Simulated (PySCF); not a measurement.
# BH₂O: geometry relaxation

- system: BH₂O, multiplicity 2
- method: PBE0/def2-TZVP, UKS, dispersion D4 (PySCF 2.14.0)

The atoms were displaced at random from an optimised geometry. Figures and captions count atoms from 1; the log counts them from 0 in places.

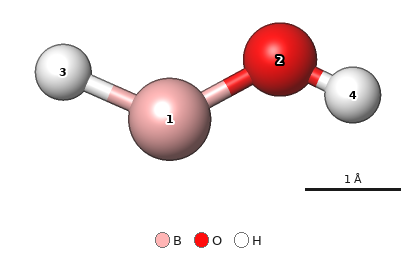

**Figure 1.** The input geometry (ball-and-stick view, seen at a tilt; atoms are numbered from 1 in the order of the input).

## The input (job.py)
```python
from pyscf import gto, dft
from pyscf.geomopt.geometric_solver import kernel as optimise

mol = gto.M(
    atom='geometry.xyz',
    max_memory=1860,
    spin=1,
    verbose=3,
    basis='def2-tzvp',
)

mf = dft.UKS(mol)
mf.xc = 'pbe0'
mf = mf.density_fit(auxbasis='def2-universal-jkfit')
mf.conv_tol = 1e-09
mf.grids.level = 4
mf.disp = 'd4'
mf.max_cycle = 100
converged, mol_eq = optimise(mf, maxsteps=100)
print('converged:', converged)
print(mol_eq.tostring())

mf.reset(mol_eq)
mol = mol_eq
mf.kernel()
e_tot = mf.e_tot
print(f'total energy: {e_tot:.8f} hartree')
```

## File geometry.xyz
```
4

B     -0.029456    -0.462930     0.384977
O      0.213434     0.550447    -0.442714
H     -1.108313    -1.020009     0.566374
H      0.973765     0.942180    -0.509481
```

Run on 1 thread of Arm Neoverse V2, 24 GiB of memory available, shared host.

Run as:
```bash
OMP_NUM_THREADS=1 python job.py
```

## Output
```
#|     Arguments passed to driver run_optimizer():      |#
customengine              <pyscf.geomopt.geometric_solver.PySCFEngine object>
maxiter                   100
----------------------------------------------------------
Custom engine selected.
Bonds will be generated from interatomic distances less than 1.20 times sum of covalent radii
12 internal coordinates being used (instead of 12 Cartesians)
Internal coordinate system (atoms numbered from 1):
Distance 1-2
Distance 1-3
Distance 2-4
Angle 2-1-3
Angle 1-2-4
Dihedral 3-1-2-4
Translation-X 1-4
Translation-Y 1-4
Translation-Z 1-4
Rotation-A 1-4
Rotation-B 1-4
Rotation-C 1-4
<class 'geometric.internal.Distance'> : 3
<class 'geometric.internal.Angle'> : 2
<class 'geometric.internal.Dihedral'> : 1
<class 'geometric.internal.TranslationX'> : 1
<class 'geometric.internal.TranslationY'> : 1
<class 'geometric.internal.TranslationZ'> : 1
<class 'geometric.internal.RotationA'> : 1
<class 'geometric.internal.RotationB'> : 1
<class 'geometric.internal.RotationC'> : 1
> ===== Optimization Info: ====
> Job type: Energy minimization
> Maximum number of optimization cycles: 100
> Initial / maximum trust radius (Angstrom): 0.100 / 0.300
> Convergence Criteria:
> Will converge when all 5 criteria are reached:
>  |Delta-E| < 1.00e-06
>  RMS-Grad  < 3.00e-04
>  Max-Grad  < 4.50e-04
>  RMS-Disp  < 1.20e-03
>  Max-Disp  < 1.80e-03
> === End Optimization Info ===

Geometry optimization cycle 1
Cartesian coordinates (Angstrom)
 Atom        New coordinates             dX        dY        dZ
   B  -0.029456  -0.462930   0.384977    0.000000  0.000000  0.000000
   O   0.213434   0.550447  -0.442714    0.000000  0.000000  0.000000
   H  -1.108313  -1.020009   0.566374    0.000000  0.000000  0.000000
   H   0.973765   0.942180  -0.509481   -0.000000  0.000000  0.000000

WARN: Mole.unit (angstrom) is changed to Bohr

WARN: HOMO -0.142068623335934 >= LUMO -0.142068623335938

converged SCF energy = -101.143842011169  <S^2> = 0.75213636  2S+1 = 2.0021352
--------------- DFUKS_Scanner gradients ---------------
         x                y                z
0 B    -0.0034641058     0.0035358853    -0.0058578291
1 O     0.1455977083     0.0673633195    -0.0080633703
2 H    -0.0083055476    -0.0090745054     0.0068741437
3 H    -0.1338270035    -0.0618223816     0.0070367113
----------------------------------------------
cycle 1: E = -101.143842011  dE = -101.144  norm(grad) = 0.218724
Step    0 : Gradient = 1.094e-01/1.606e-01 (rms/max) Energy = -101.1438420112
Hessian Eigenvalues: 2.30000e-02 5.00000e-02 5.00000e-02 ... 2.27510e-01 5.93196e-01 8.48079e-01

Geometry optimization cycle 2
Cartesian coordinates (Angstrom)
 Atom        New coordinates             dX        dY        dZ
   B  -0.020599  -0.467732   0.411319    0.008857 -0.004802  0.026342
   O   0.149393   0.540059  -0.431223   -0.064041 -0.010388  0.011491
   H  -1.087247  -1.000155   0.536984    0.021066  0.019854 -0.029390
   H   1.007839   0.937417  -0.517487    0.034074 -0.004763 -0.008006
converged SCF energy = -101.158289033931  <S^2> = 0.75217077  2S+1 = 2.0021696
--------------- DFUKS_Scanner gradients ---------------
         x                y                z
0 B    -0.0039130629     0.0032661512    -0.0038847034
1 O     0.0137516129    -0.0014176064     0.0058421983
2 H     0.0010348935    -0.0000812850     0.0001612533
3 H    -0.0108789890    -0.0017688664    -0.0021165913
----------------------------------------------
cycle 2: E = -101.158289034  dE = -0.014447  norm(grad) = 0.0198339
Step    1 : Displace = 4.496e-02/6.586e-02 (rms/max) Trust = 1.000e-01 (=) Grad = 9.917e-03/1.501e-02 (rms/max) E (change) = -101.1582890339 (-1.445e-02) Quality = 0.999
Hessian Eigenvalues: 2.30519e-02 5.00000e-02 5.00000e-02 ... 2.28864e-01 5.93894e-01 8.09507e-01

Geometry optimization cycle 3
Cartesian coordinates (Angstrom)
 Atom        New coordinates             dX        dY        dZ
   B  -0.015557  -0.464068   0.406401    0.005043  0.003663 -0.004919
   O   0.135610   0.544149  -0.445799   -0.013783  0.004090 -0.014576
   H  -1.082413  -0.998066   0.540439    0.004835  0.002089  0.003455
   H   1.012000   0.927648  -0.501540    0.004161 -0.009770  0.015947
converged SCF energy = -101.158707150059  <S^2> = 0.75219511  2S+1 = 2.0021939
--------------- DFUKS_Scanner gradients ---------------
         x                y                z
0 B    -0.0005685631     0.0018037286    -0.0019036184
1 O     0.0035005548    -0.0020549116     0.0028837602
2 H     0.0000370658     0.0002722451    -0.0001354000
3 H    -0.0029720869    -0.0000221405    -0.0008382036
----------------------------------------------
cycle 3: E = -101.15870715  dE = -0.000418116  norm(grad) = 0.00645161
Step    2 : Displace = 1.488e-02/2.049e-02 (rms/max) Trust = 1.414e-01 (+) Grad = 3.226e-03/4.979e-03 (rms/max) E (change) = -101.1587071501 (-4.181e-04) Quality = 1.332
Hessian Eigenvalues: 2.33679e-02 4.99997e-02 5.00000e-02 ... 2.28712e-01 5.57660e-01 7.99946e-01

Geometry optimization cycle 4
Cartesian coordinates (Angstrom)
 Atom        New coordinates             dX        dY        dZ
   B  -0.016609  -0.458552   0.404149   -0.001052  0.005516 -0.002252
   O   0.128381   0.551715  -0.452963   -0.007229  0.007567 -0.007164
   H  -1.078662  -1.002020   0.542759    0.003751 -0.003954  0.002321
   H   1.016740   0.918592  -0.494861    0.004740 -0.009056  0.006679
converged SCF energy = -101.158770871921  <S^2> = 0.75220644  2S+1 = 2.0022052
--------------- DFUKS_Scanner gradients ---------------
         x                y                z
0 B     0.0002259514     0.0002618363    -0.0000652264
1 O    -0.0006642274    -0.0004135059     0.0002514953
2 H    -0.0001422532    -0.0000521773    -0.0000849398
3 H     0.0005784433     0.0002030162    -0.0000938208
----------------------------------------------
cycle 4: E = -101.158770872  dE = -6.37219e-05  norm(grad) = 0.00110186
Step    3 : Displace = 9.759e-03/1.282e-02 (rms/max) Trust = 2.000e-01 (+) Grad = 5.509e-04/8.218e-04 (rms/max) E (change) = -101.1587708719 (-6.372e-05) Quality = 0.990
Hessian Eigenvalues: 2.37255e-02 4.99974e-02 5.00000e-02 ... 2.29369e-01 5.51834e-01 8.20037e-01

Geometry optimization cycle 5
Cartesian coordinates (Angstrom)
 Atom        New coordinates             dX        dY        dZ
   B  -0.016776  -0.459079   0.403062   -0.000167 -0.000528 -0.001087
   O   0.128905   0.551177  -0.454313    0.000524 -0.000539 -0.001350
   H  -1.078677  -1.001587   0.543741   -0.000015  0.000433  0.000982
   H   1.016485   0.919260  -0.493720   -0.000255  0.000668  0.001141
converged SCF energy = -101.158771609098  <S^2> = 0.75220571  2S+1 = 2.0022045
--------------- DFUKS_Scanner gradients ---------------
         x                y                z
0 B     0.0000224544     0.0000120693    -0.0000409337
1 O    -0.0002279445    -0.0001561882     0.0000390819
2 H    -0.0000226512     0.0000142712     0.0000130718
3 H     0.0002260431     0.0001290592    -0.0000037807
----------------------------------------------
cycle 5: E = -101.158771609  dE = -7.37176e-07  norm(grad) = 0.000385824
Step    4 : Displace = 1.296e-03/1.351e-03 (rms/max) Trust = 2.828e-01 (+) Grad = 1.929e-04/2.791e-04 (rms/max) E (change) = -101.1587716091 (-7.372e-07) Quality = 0.988
Hessian Eigenvalues: 3.20404e-02 4.99312e-02 5.00000e-02 ... 2.25103e-01 5.52196e-01 6.42230e-01

Geometry optimization cycle 6
Cartesian coordinates (Angstrom)
 Atom        New coordinates             dX        dY        dZ
   B  -0.016888  -0.458821   0.403102   -0.000112  0.000258  0.000040
   O   0.128912   0.551489  -0.454269    0.000007  0.000312  0.000044
   H  -1.078524  -1.001741   0.543552    0.000153 -0.000154 -0.000189
   H   1.016537   0.918882  -0.493970    0.000052 -0.000378 -0.000250
converged SCF energy = -101.158771708203  <S^2> = 0.75220546  2S+1 = 2.0022042
--------------- DFUKS_Scanner gradients ---------------
         x                y                z
0 B    -0.0000224881    -0.0000060179    -0.0000053339
1 O    -0.0000295395    -0.0000223880     0.0000125910
2 H     0.0000129470     0.0000041378     0.0000040895
3 H     0.0000369652     0.0000234612    -0.0000039248
----------------------------------------------
cycle 6: E = -101.158771708  dE = -9.91053e-08  norm(grad) = 6.5088e-05
```

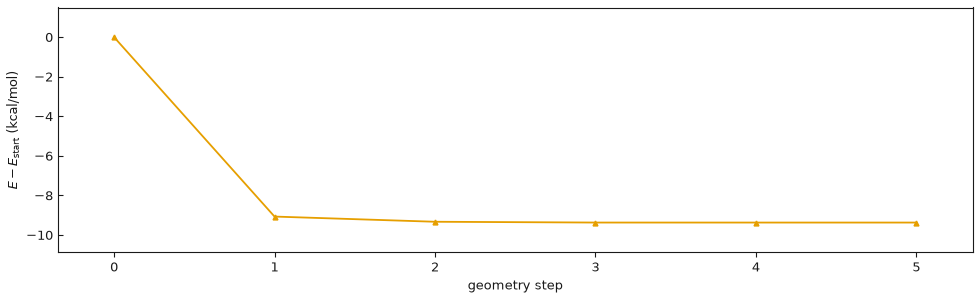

**Figure 2.** Progress of the relaxation, step by step (steps are counted from 0).

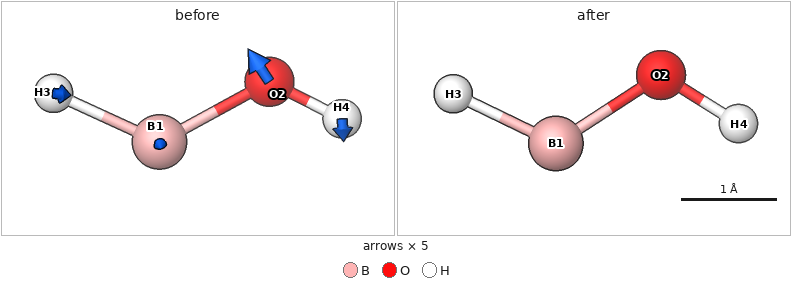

**Figure 3.** Before (left) and after (right) the relaxation, at one scale (ball-and-stick view, seen on its broad side). The blue arrows give the displacements, magnified 5 times. After 5 geometry steps the energy has fallen by 9.37 kcal/mol. Largest force component: 7.5 eV/Å at the start, 0.0019 eV/Å at the end. The atom that moves furthest after the best rigid fit is O2 (0.085 Å). By element the largest moves are O 0.085 Å, H 0.051 Å, B 0.022 Å. Distances before and after: O2–H4 0.858 → 0.961 Å, B1–H3 1.228 → 1.201 Å. Among the angles that change: B1–O2–H4 123.9° → 114.7°, O2–B1–H3 126.7° → 121.0°. (Atoms are counted from 1 in the order of the input.)

```
Step    5 : Displace = 3.276e-04/3.691e-04 (rms/max) Trust = 3.000e-01 (+) Grad = 3.254e-05/4.396e-05 (rms/max) E (change) = -101.1587717082 (-9.911e-08) Quality = 1.118
Hessian Eigenvalues: 3.20404e-02 4.99312e-02 5.00000e-02 ... 2.25103e-01 5.52196e-01 6.42230e-01
Converged! =D

converged: True
B          -0.01688767       -0.45882140        0.40310183
O           0.12891206        0.55148850       -0.45426858
H          -1.07852360       -1.00174086        0.54355183
H           1.01653691        0.91888158       -0.49396997

WARN: HOMO -0.148846229573223 >= LUMO -0.148846229573223

converged SCF energy = -101.158771708319  <S^2> = 0.75220522  2S+1 = 2.002204
total energy: -101.15877171 hartree
```

## Trajectory as extended XYZ (Å, eV, eV/Å), 6 frames, from step=0 to step=5
```
4
Properties=species:S:1:pos:R:3:forces:R:3 step=0 energy=-2752.26415
B    -0.0295   -0.4629    0.3850    0.1781  -0.1818   0.3012
O     0.2134    0.5504   -0.4427   -7.4869  -3.4640   0.4146
H    -1.1083   -1.0200    0.5664    0.4271   0.4666  -0.3535
H     0.9738    0.9422   -0.5095    6.8817   3.1790  -0.3618
4
Properties=species:S:1:pos:R:3:forces:R:3 step=1 energy=-2752.65727
B    -0.0206   -0.4677    0.4113    0.2012  -0.1680   0.1998
O     0.1494    0.5401   -0.4312   -0.7071   0.0729  -0.3004
H    -1.0872   -1.0002    0.5370   -0.0532   0.0042  -0.0083
H     1.0078    0.9374   -0.5175    0.5594   0.0910   0.1088
4
Properties=species:S:1:pos:R:3:forces:R:3 step=2 energy=-2752.66865
B    -0.0156   -0.4641    0.4064    0.0292  -0.0928   0.0979
O     0.1356    0.5441   -0.4458   -0.1800   0.1057  -0.1483
H    -1.0824   -0.9981    0.5404   -0.0019  -0.0140   0.0070
H     1.0120    0.9276   -0.5015    0.1528   0.0011   0.0431
4
Properties=species:S:1:pos:R:3:forces:R:3 step=3 energy=-2752.67039
B    -0.0166   -0.4586    0.4041   -0.0116  -0.0135   0.0034
O     0.1284    0.5517   -0.4530    0.0342   0.0213  -0.0129
H    -1.0787   -1.0020    0.5428    0.0073   0.0027   0.0044
H     1.0167    0.9186   -0.4949   -0.0297  -0.0104   0.0048
4
Properties=species:S:1:pos:R:3:forces:R:3 step=4 energy=-2752.67041
B    -0.0168   -0.4591    0.4031   -0.0012  -0.0006   0.0021
O     0.1289    0.5512   -0.4543    0.0117   0.0080  -0.0020
H    -1.0787   -1.0016    0.5437    0.0012  -0.0007  -0.0007
H     1.0165    0.9193   -0.4937   -0.0116  -0.0066   0.0002
4
Properties=species:S:1:pos:R:3:forces:R:3 step=5 energy=-2752.67041
B    -0.0169   -0.4588    0.4031    0.0012   0.0003   0.0003
O     0.1289    0.5515   -0.4543    0.0015   0.0012  -0.0006
H    -1.0785   -1.0017    0.5436   -0.0007  -0.0002  -0.0002
H     1.0165    0.9189   -0.4940   -0.0019  -0.0012   0.0002
```

## Results in brief

- outcome: converged
- total energy: −101.158772 hartree
- dispersion energy: −0.000794 hartree
- basis functions: 74
- ⟨S²⟩: 0.752
- dipole moment: 1.42 D
- wall time: 44 s
- peak memory: 0.73 GiB
